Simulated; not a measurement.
## What a change does: single-point calculation on CuB7

System: CuB7, charge −1, multiplicity 2.
Method of run 1: UKS LC-wPBE/def2-TZVPD.

The geometry comes from this level: PBE-D4/def2-SVPD. Text and figures count atoms from 1; the logs count them from 0 in places.

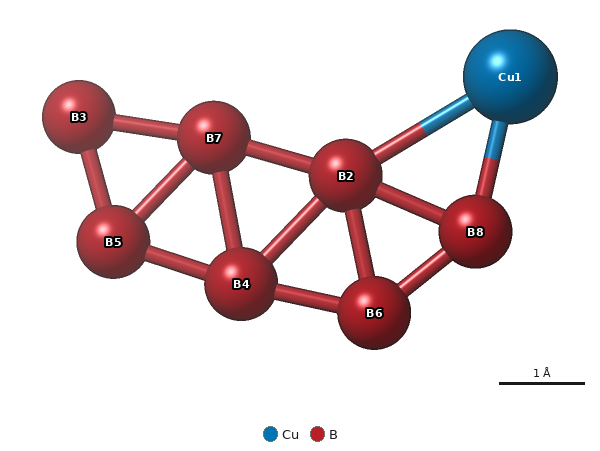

**Figure 1.** The structure as given in the input (ball-and-stick view, seen on its broad side; atoms are numbered from 1 in the order of the input). Sticks mark near contacts. Bond lengths as drawn: B–B 1.54 to 1.78 Å and B–Cu 1.89 to 2.28 Å.

## Input file, run 1
```yaml
crystal:
  periodic: [false, false, false]
  atoms:
    - {symbol: Cu, position_ang: [2.666830, 1.221861, -0.088605]}
    - {symbol: B, position_ang: [0.629939, 0.206226, -0.020112]}
    - {symbol: B, position_ang: [-2.488572, 1.163893, 0.078134]}
    - {symbol: B, position_ang: [-0.699855, -0.981691, 0.023338]}
    - {symbol: B, position_ang: [-2.183784, -0.355209, 0.069510]}
    - {symbol: B, position_ang: [0.855499, -1.454879, -0.024032]}
    - {symbol: B, position_ang: [-0.905001, 0.786118, 0.027090]}
    - {symbol: B, position_ang: [2.124944, -0.586319, -0.065324]}
basis:
  gaussian: {orbitals: def2-TZVPD, initial_orbitals: start.molden}
total_charge: -1
magnetization: {spin_polarized: true, initial_magnetization: 1}
hamiltonian: {xc: {name: LC-wPBE}}
scf: {omitted_lower_state_checks: [starts]}
output: {orbitals: {seedname: orbitals}}
```

Command:
```bash
dft run in.yaml --threads 4 --pin off --events-out ev --progress --plain --max-ram 4787MiB
```

Hardware: 4 threads of AMD EPYC, 23 GiB of memory available, shared host.

## Output (run 1)
```
Functional definition: LC-wPBE
  parameter omega = 0.4/bohr
  exchange = pbe_x_sr(omega) + exact_x_lr(omega)
  correlation = pbe_c
these checks for a lower state are left out or cut short: starts
1624 factors; their error is unknown
689 factors; integrals over basis functions are off by at most 4.1e-5 eV
mean field evaluation 1: about -49360.0328 eV, gradient 6.4e0 eV
mean field evaluation 2: about -49360.2678 eV, gradient 3.7e-1 eV
mean field evaluation 4: about -49360.2500 eV, gradient 2.7e-2 eV
mean field evaluation 8: about -49360.2500 eV, gradient 2.1e-5 eV
mean field -49360.24996842 eV, -1813.9557287604 hartree, gradient 2.1e-5 eV, S^2 0.875029; 0 other end points of the search recorded, 0 dependent functions left out
reference -49360.24996843 eV, -1813.9557287606 hartree; 33, 32 occupied and 274, 275 virtual orbitals, 1624 factors
Total energy: -49360.24996843 eV, -1813.9557287606 hartree
Checks for a lower state left out: starts
```

For run 2 the input was changed thus:
```diff
-    - {symbol: Cu, position_ang: [2.666830, 1.221861, -0.088605]}
-    - {symbol: B, position_ang: [0.629939, 0.206226, -0.020112]}
-    - {symbol: B, position_ang: [-2.488572, 1.163893, 0.078134]}
-    - {symbol: B, position_ang: [-0.699855, -0.981691, 0.023338]}
-    - {symbol: B, position_ang: [-2.183784, -0.355209, 0.069510]}
-    - {symbol: B, position_ang: [0.855499, -1.454879, -0.024032]}
-    - {symbol: B, position_ang: [-0.905001, 0.786118, 0.027090]}
-    - {symbol: B, position_ang: [2.124944, -0.586319, -0.065324]}
+    - {symbol: Cu, position_ang: [0.513734, -3.743596, 0.092278]}
+    - {symbol: B, position_ang: [1.413448, -0.472009, -0.041921]}
+    - {symbol: B, position_ang: [0.662986, 0.962740, -0.055657]}
+    - {symbol: B, position_ang: [0.718913, -1.859052, 0.027354]}
+    - {symbol: B, position_ang: [-1.101923, 0.891137, 0.016677]}
+    - {symbol: B, position_ang: [-0.274178, -0.516855, 0.025977]}
+    - {symbol: B, position_ang: [-0.196837, 2.334008, -0.062056]}
+    - {symbol: B, position_ang: [-1.736163, 2.403626, -0.002652]}
```

Predict how the results change.

With the same method and basis, run 2 lies 3.9 kcal/mol lower. The HOMO goes from −3.68 to −3.78 eV. The LUMO goes from 2.78 to 2.60 eV. On the same kind of shared host run 2 took about 0.63 times as long.

## Output (run 2)
```
Functional definition: LC-wPBE
  parameter omega = 0.4/bohr
  exchange = pbe_x_sr(omega) + exact_x_lr(omega)
  correlation = pbe_c
these checks for a lower state are left out or cut short: starts
1624 factors; their error is unknown
689 factors; integrals over basis functions are off by at most 4.1e-5 eV
mean field evaluation 1: about -49360.2117 eV, gradient 6.4e0 eV
mean field evaluation 2: about -49360.4354 eV, gradient 3.5e-1 eV
mean field evaluation 4: about -49360.4169 eV, gradient 2.5e-2 eV
mean field evaluation 8: about -49360.4169 eV, gradient 2.7e-5 eV
mean field -49360.41693981 eV, -1813.9618648456 hartree, gradient 2.7e-5 eV, S^2 0.846062; 0 other end points of the search recorded, 0 dependent functions left out
reference -49360.41693981 eV, -1813.9618648459 hartree; 33, 32 occupied and 274, 275 virtual orbitals, 1624 factors
Total energy: -49360.41693981 eV, -1813.9618648459 hartree
Checks for a lower state left out: starts
```

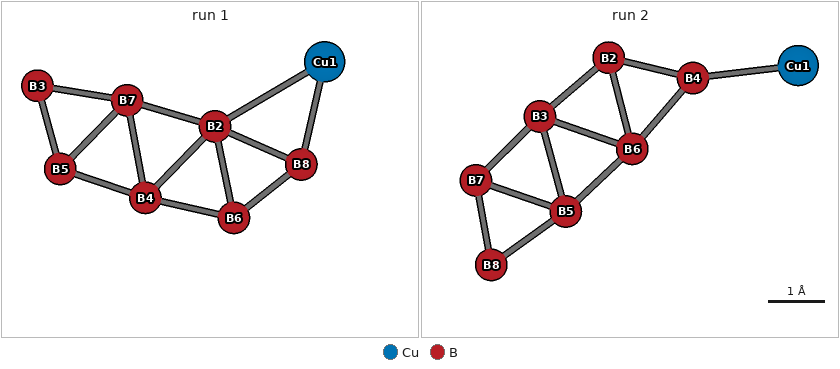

**Figure 2.** The two input geometries at one scale (ball-and-stick view, seen at a tilt). The atom that moves furthest after the best rigid fit is B8 (4.49 Å). By element the largest moves are B 4.49 Å, Cu 0.96 Å. Among the contacts that change: Cu1–B8 1.888 → 6.547 Å, B5–B8 4.317 → 1.640 Å, B2–B8 1.693 → 4.265 Å, B4–B7 1.780 → 4.293 Å.

## The two runs side by side

| quantity | run 1 | run 2 |
| --- | --- | --- |
| outcome | converged | converged |
| total energy (hartree) | −1813.955729 | −1813.961865 |
| HOMO (eV) | −3.68 | −3.78 |
| LUMO (eV) | 2.78 | 2.60 |
| ⟨S²⟩ | 0.875 | 0.846 |
| basis functions | 307 | 307 |
| wall time (shared host) | 32 s | 20 s |

For run 1: ⟨S²⟩ is 0.88 against 0.75 for a pure state: the solution is spin-contaminated. For run 2: ⟨S²⟩ is 0.85 against 0.75 for a pure state: the solution is spin-contaminated.
